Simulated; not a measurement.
## 1T-PdSeTe monolayer: gap against applied field, fitted and tested on a withheld row

System: 1T-PdSeTe monolayer, 1 Te, 1 Pd and 1 Se in the cell. Cell as run: a = 3.827, b = 3.827, c = 20.725 Å, angles 90.0, 90.0, 120.0°, 3 atoms. From the study “1T-PdSeTe monolayer in a perpendicular field”.

Method: plane-wave DFT, r2SCAN-D4, built-in PAW; response to a field along the normal, atoms held. The program's warnings: xc potential rough in thin density. Semilocal functionals give gaps that are too small, and excitons are not included.

The smaller of the gaps on the path and on the k-mesh, counted as 0 under 0.03 eV.

Results; the value marked ? is withheld:

| applied field (V/Å) | gap (eV) |
| --- | --- |
| -0.2 | 0.5024 |
| -0.1 | 0.5012 |
| 0 | 0.4999 |
| 0.1 | 0.4987 |
| 0.2 | ? |
| 0.35 | 0.4959 |

Fit the rows given and predict the gap at applied field = 0.2 V/Å.

**Law.** A field shifts band edges to first order where they sit on different layers and to second order through mixing, so the gap is fitted as a parabola in the field. In symbols, E_g = c0 + c1 F + c2 F², with gap in eV.

**Fit.** Least squares on 5 rows gives c0 = 0.499914, c1 = -0.012164 and c2 = 0.0019427.

| applied field (V/Å) | computed | fit | computed − fit |
| --- | --- | --- | --- |
| -0.2 | 0.5024 | 0.50242 | -0.00002 |
| -0.1 | 0.5012 | 0.50115 | 0.00005 |
| 0 | 0.4999 | 0.49991 | -0.00001 |
| 0.1 | 0.4987 | 0.49872 | -0.00002 |
| 0.35 | 0.4959 | 0.49589 | 0.00001 |

The linear term is -0.0122 eV per V/Å and the quadratic one 0.00194 eV per (V/Å)².

**Prediction.** At applied field = 0.2 V/Å the law predicts 0.49756 eV. The computed value is 0.4976 eV, within one unit of its last digit of the prediction. The row lies between fitted rows, so this is an interpolation. The miss is of the size of the rounding of the printed values.

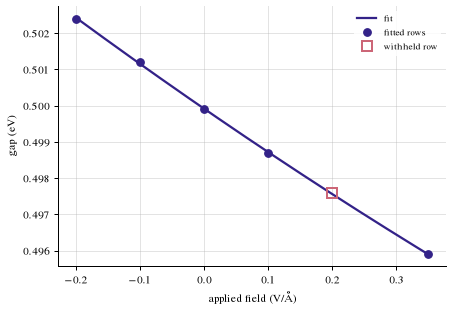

The rows, the fitted law and the withheld row.

Wall times in the study that this comes from, which may hold more runs than are used here (r2SCAN-D4, TePdSe, 3 atoms, k-mesh 12×12×1, cutoff 500 eV), all on 4 threads of Intel Xeon Platinum 8559C (Emerald Rapids), shared host:

| run | runs | wall time |
| --- | --- | --- |
| SCF, bands and DOS | 2 | 16 to 17 s each |
| SCF and bands | 4 | 10 to 11 s each |

[Hosts, paths, dates, database ids (printed as entryN), source tags and the programs' standing remarks are cut or masked in the printed files.]

[Maps of the electrostatic potential energy from the program leave out the sawtooth potential of an applied field or a dipole correction, so their vacuum need not be flat; planar profiles and work functions include it.]
